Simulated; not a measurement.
**YHg2: one candidate structure**

Aim: relax YHg2 from this start, CaC2 type (I4/mmm, No. 139), and see where it ends.

Program: an electronic-structure code. Level of theory: DFT PBE, scalar-relativistic, plane waves, PAW. These are calculated values, not measurements.

## Step 1: Starting point

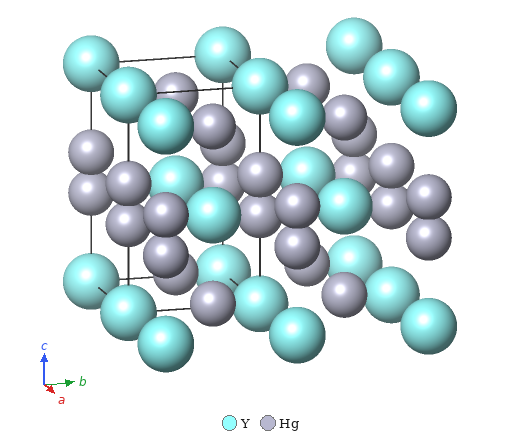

Start, viewed slightly off an axis; yttrium teal, mercury light grey. 2×2×1 cells are drawn. Atoms on the faces are drawn again on the opposite ones. The cell drawn here is the conventional one.

Structure file:

```
Y Hg
1.0
    -2.21823    2.21823    3.63813
     2.21823   -2.21823    3.63813
     2.21823    2.21823   -3.63813
Y Hg
1 2
Direct
  0.00000 0.00000 0.00000
  0.59300 0.59300 0.00000
  0.40700 0.40700 0.00000
```

## Step 2: Probe: one point at the start

The input, input.yaml:

```yaml
crystal:
  lattice:
    - [-2.2182333048, 2.2182333048, 3.6381307158]
    - [2.2182333048, -2.2182333048, 3.6381307158]
    - [2.2182333048, 2.2182333048, -3.6381307158]
  atoms:
    - { symbol: "Y", position: [0.0, 0.0, 0.0] }
    - { symbol: Hg, position: [0.593, 0.593, 0.0] }
    - { symbol: Hg, position: [0.407, 0.407, 0.0] }
basis:
  ecutwfc: 420
kpoints:
  mp_grid: { grid: [6, 6, 6] }
hamiltonian:
  xc: pbe
scf:
  occupations: { method: gaussian, width: 0.1 }
  lower_state_search: "off"
output:
  forces: true
  stress: true
  eigenvalues: true
```

Command:

```sh
$ dft run input.yaml --threads 1 --pin off --max-ram 2560MiB --backend cpu --events-out ev --progress --plain --runs-dir out
```

What it wrote (excerpt; [...] marks lines left out):

```text
[...]
SCF converged after 9 iterations
Free energy (F): -31384.194486 eV
[...]
E sigma→0 (E₀):  -31384.190619 eV
Entropy (-TS):   -0.007733 eV (-2.578 meV/atom)
Fermi energy:    14.475700 eV
[...]
--- Forces (eV/Å), atoms counted from 1 ---
  atom   1  Y      0.00000000     0.00000000     0.00000000
  atom   2  Hg     0.00000000     0.00000000   417.86009998
  atom   3  Hg     0.00000000     0.00000000  -417.86009998
[...]
--- Stress (GPa, compression-positive) ---
        4.675696      -0.000000       0.000000
       -0.000000       4.675696       0.000000
        0.000000       0.000000    1272.188958
  P = ⅓ Tr σ = 427.1801 GPa (4271.801 kbar)
--- Band table (eV; the first three rows and the last of 30) ---
[...]
```

It took 4.9 s on 1 thread of Arm Neoverse V1, shared host; peak memory 0.35 GiB.

Read-out: pressure 427.2 GPa, largest force 417.86 eV/Å, gap on this mesh none (metal). Stress or forces are large, so a loose relaxation on a coarse mesh comes first.

[end of part 1 of 3]
